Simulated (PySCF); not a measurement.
# SiH3S (SMILES [SiH2]S): USVWN5/STO-3G

Aim: the vertical ionisation energy of SiH3S at USVWN5/STO-3G, from 2 runs. 

The results are computed with PySCF 2.14.0.

6 further runs of the same task are left out: 6 set aside as unsound or not needed.

### 1 The molecule

The species is SiH3S (5 atoms), meant as a doublet with charge 0. SMILES: `[SiH2]S`. The shape is that of a PBE0-D4/def2-TZVP optimisation. This is one conformer, not always the lowest.

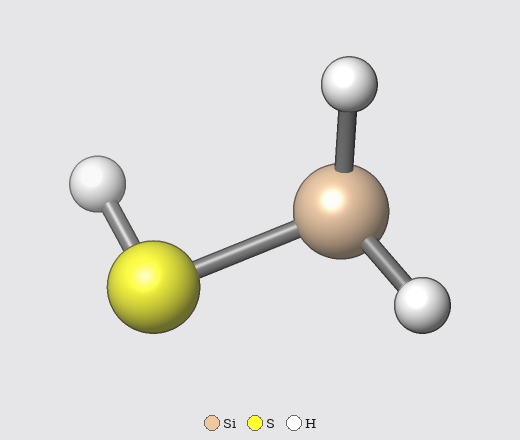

Viewed from a chosen angle; silicon light orange, sulfur yellow, hydrogen white.

### 2 A single-point energy at USVWN5/STO-3G

The input, run.py:

```python
from pyscf import gto, dft

mol = gto.M(
    atom='''
Si    -0.181981    -1.311470    -0.584492
S      0.516084     2.656955    -0.556524
H     -0.178579    -2.375008     2.027676
H     -2.721773    -1.593417    -1.757256
H      2.660356     2.483667     0.792362
''',
    charge=0,
    unit='bohr',
    basis='sto-3g',
    max_memory=1860,
    spin=1,
    verbose=3,
)

mf = dft.UKS(mol)
mf.xc = 'svwn'
mf.conv_tol = 1e-10
mf.grids.level = 5
mf.kernel()
if not mf.converged:
    mf = mf.newton().run(mf.mo_coeff, mf.mo_occ)

etot = mf.e_tot
print('Final energy', etot)
```

Started as:

```bash
OMP_NUM_THREADS=1 python run.py
```

What it wrote:

```text
converged SCF energy = -679.032876185833  <S^2> = 0.75046366  2S+1 = 2.0004636
Final energy -679.0328761858334
```

Wall time 2.3 s (1 thread of Arm Neoverse V2, shared host); peak memory 0.14 GiB.

### 3 The singlet cation at the same level

Changes to run.py since step 2:

```diff
@@ -10,11 +10,11 @@
 ''',
-    charge=0,
+    max_memory=1860,
+    charge=1,
     unit='bohr',
+    verbose=3,
+    spin=0,
     basis='sto-3g',
-    max_memory=1860,
-    spin=1,
-    verbose=3,
 )
 
-mf = dft.UKS(mol)
+mf = dft.RKS(mol)
 mf.xc = 'svwn'
@@ -27,2 +27,2 @@
 etot = mf.e_tot
-print('Final energy', etot)
+print(f'total energy: {etot:.8f} hartree')
```

Started as:

```bash
OMP_NUM_THREADS=1 python run.py
```

What it wrote:

```text
converged SCF energy = -678.846892633794
total energy: -678.84689263 hartree
```

Run time: 1.9 s. Hardware: 1 thread of Arm Neoverse V2, shared host; peak memory 0.14 GiB.

### 4 Summary of results

At USVWN5/STO-3G:

| quantity | value |
| --- | --- |
| doublet SiH3S: total energy | -679.03288 Eh |
| doublet SiH3S: dipole moment | 0.94 D |
| doublet SiH3S: HOMO energy (highest over α and β) | -0.93 eV |
| doublet SiH3S: LUMO energy (lowest over α and β) | 0.21 eV |
| doublet SiH3S: ⟨S²⟩ | 0.750 |
| singlet cation: total energy | -678.84689 Eh |
| singlet cation: HOMO energy | -11.36 eV |
| singlet cation: LUMO energy | -9.12 eV |
| singlet cation: HOMO–LUMO gap | 2.24 eV |
| vertical ionisation energy (to the singlet cation) | 5.061 eV |

What this shows: The vertical ionisation energy comes to 5.06 eV (488 kJ/mol). Only the singlet of the ionised species was computed; a triplet could lie lower. In a minimal basis such a difference can be off by several eV, whatever the method. Mulliken charges (doublet SiH3S) run from -0.09 on H4 to +0.23 on Si1. Mulliken charges (singlet cation) run from +0.03 on H4 to +0.55 on Si1; they depend strongly on the basis.
